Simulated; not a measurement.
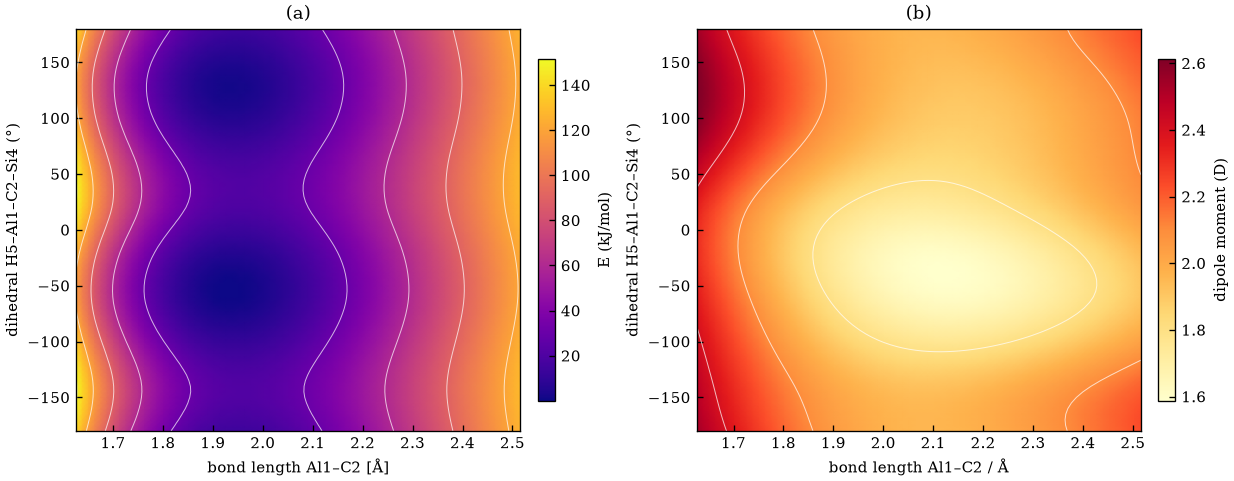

CH5AlOSi, SMILES [AlH2][CH]1O[SiH2]1. 
- The first coordinate is: bond length Al1–C2; the second: dihedral H5–Al1–C2–Si4.
- Nothing is relaxed (all other coordinates rigid).
- Grid: 9 × 9 points.
- Points are written as (first, second).
- Energies: kJ/mol, counted from the relaxed molecule at the same level.
- Computed with RKS PBE0-D4/def2-TZVP.

Panel (a) is the energy and panel (b) the computed dipole moment on the same grid.

The picture shows a smooth colour map with a few white contour lines. Between grid points the surface is interpolated.

Q: How does the dipole moment vary over the map, and what is it at the lowest grid point?

A: Leaving out the highest fifth of the energies, it runs from 1.61 D at (2.071 Å, −20°) to 2.61 D at (1.626 Å, 140°). At the lowest grid point, (1.960 Å, −60°), it is 1.70 D.

Timing: the run behind this (9 atoms in its input) took 12 min on one thread of Arm Neoverse V1. The host was shared with other jobs. The program was a development build.
